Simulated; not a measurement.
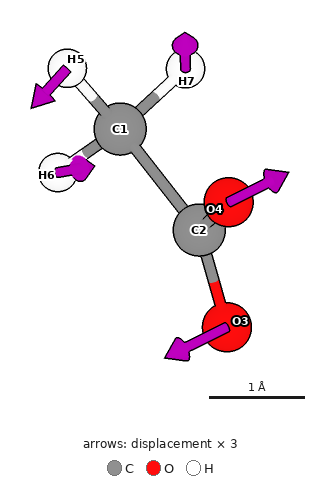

A constrained relaxation of C2H3O2 (charge −1). The starting structure is drawn; purple arrows show the displacements, 3 times their true length. The two geometries are superimposed by the best rigid fit.

Style: ball-and-stick. Shown from a free direction.

Theory: RKS PBE0-D4/def2-TZVPD. Set-up: held fixed: the distance between atoms 1 (C) and 6 (H), counting from 1; force threshold 0.005 eV/Å; at most 200 steps.

What happened in the run?

Answer. The atom that moves furthest after the best rigid fit is O3 (0.28 Å). By element the largest moves are O 0.28 Å, H 0.22 Å, C 0.02 Å. Among other motions, groups turn about C1–C2 by about 25°. After 29 accepted moves (36 points after the start) the energy has fallen by 0.001 eV. Largest force component: 0.047 eV/Å at the start, 0.0038 eV/Å at the end. The line search rejected the trial steps at points 5, 7, 9, 18, 23, 25, 32 of the run, counted from 0. The forces were under the threshold at step 6 (counted from 0), but the run went on from there. The run took about 4 core-minutes on a shared host.
